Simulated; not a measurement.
**CH$_{4}$AlClS: one change and its effect**

System: CH$_{4}$AlClS.
Method of run 1: RKS PBE0-D4/def2-TZVPP.

The geometry comes from this level: PBE0-D4/def2-TZVP. Text and figures count atoms from 1; the logs count them from 0 in places.

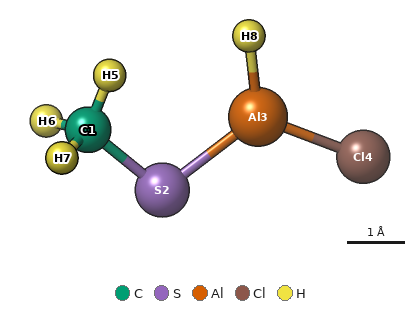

Figure 1. The input geometry (ball-and-stick view, seen at a tilt; atoms are numbered from 1 in the order of the input). Sticks mark near contacts. Bond lengths as drawn: Al–Cl 2.09 Å, Al–H 1.57 Å, Al–S 2.16 Å, C–H 1.09 Å and C–S 1.82 Å.

### Input, run 1
```yaml
crystal:
  periodic: [false, false, false]
  atoms:
    - {symbol: C, position_ang: [-1.003852, 0.824815, -0.567326]}
    - {symbol: S, position_ang: [-0.818114, -0.960933, -0.245107]}
    - {symbol: Al, position_ang: [1.154649, -0.986024, 0.629501]}
    - {symbol: Cl, position_ang: [1.941425, -2.829928, 1.225813]}
    - {symbol: H, position_ang: [-0.123681, 1.389836, -0.258688]}
    - {symbol: H, position_ang: [-1.163382, 0.971088, -1.634523]}
    - {symbol: H, position_ang: [-1.870557, 1.189527, -0.018166]}
    - {symbol: H, position_ang: [1.975612, 0.344420, 0.812696]}
basis:
  gaussian: {orbitals: def2-TZVPP}
hamiltonian: {xc: pbe0, dispersion: d4}
output: {orbitals: {seedname: orbitals}}
```

Hardware: 2 CPU threads, shared host.

### Output (run 1)
```
Functional definition: PBE0
  parameter a = 0.25
  parameter kappa = 0.804
  parameter beta = 0.06672455060314922
  exchange = (1 - a)*pbe_x(kappa = kappa, mu = beta*pi^2/3) + a*exact_x
  correlation = pbe_c(beta = beta)
1356 factors; their error is unknown
mean field evaluation 1: about -31045.0915 eV, gradient 4.2e1 eV
mean field evaluation 2: about -31043.2318 eV, gradient 4.8e1 eV
mean field evaluation 4: about -31049.1014 eV, gradient 1.4e0 eV
mean field evaluation 8: about -31049.1500 eV, gradient 3.0e-1 eV
mean field evaluation 16: about -31049.1501 eV, gradient 6.6e-5 eV
mean field -31049.15011718 eV, -1141.0352209367 hartree, gradient 6.6e-5 eV, S^2 0.000000; 0 other end points of the search recorded, 0 dependent functions left out
reference -31049.15014849 eV, -1141.0352220872 hartree; 28, 28 occupied and 185, 185 virtual orbitals, 1356 factors
Total energy: -31049.30742077 eV, -1141.0410017369 hartree
```

For run 2 the input was changed thus:
```diff
-  gaussian: {orbitals: def2-TZVPP}
+  gaussian: {orbitals: def2-SVP}
```

Predict how the results change.

The total energy of run 2 is 268.8 kcal/mol higher, which measures the change of settings and not a stability. The HOMO goes from −7.41 to −7.35 eV. The LUMO goes from −1.11 to −0.99 eV. The basis functions go from 213 to 88.

### Output (run 2)
```
Functional definition: PBE0
  parameter a = 0.25
  parameter kappa = 0.804
  parameter beta = 0.06672455060314922
  exchange = (1 - a)*pbe_x(kappa = kappa, mu = beta*pi^2/3) + a*exact_x
  correlation = pbe_c(beta = beta)
830 factors; integrals over basis functions are off by at most 1.2e-3 eV
mean field evaluation 1: about -31034.5882 eV, gradient 3.3e1 eV
mean field evaluation 2: about -31033.6468 eV, gradient 3.7e1 eV
mean field evaluation 4: about -31037.3707 eV, gradient 5.8e-1 eV
mean field evaluation 8: about -31037.4926 eV, gradient 1.4e-1 eV
mean field evaluation 16: about -31037.4927 eV, gradient 4.3e-5 eV
mean field -31037.49268914 eV, -1140.6068183577 hartree, gradient 4.3e-5 eV, S^2 0.000000; 0 other end points of the search recorded, 0 dependent functions left out
reference -31037.49271689 eV, -1140.6068193775 hartree; 28, 28 occupied and 60, 60 virtual orbitals, 830 factors
Total energy: -31037.64998917 eV, -1140.6125990273 hartree
```

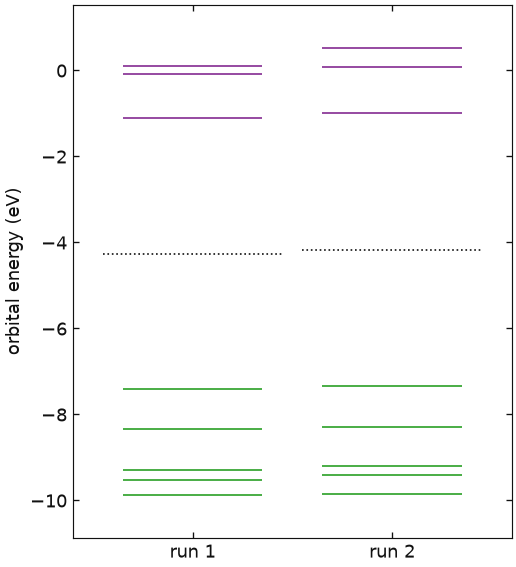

Figure 2. The five highest filled and three lowest empty orbital energies of the two runs; the dotted lines part filled from empty levels. The HOMO–LUMO gap is 6.30 eV in run 1 and 6.36 eV in run 2.

### The two runs side by side

```csv
quantity,run 1,run 2
outcome,converged,converged
total energy (hartree),−1141.041002,−1140.612599
HOMO (eV),−7.41,−7.35
LUMO (eV),−1.11,−0.99
basis functions,213,88
wall time (shared host),3 s,1.1 s
```
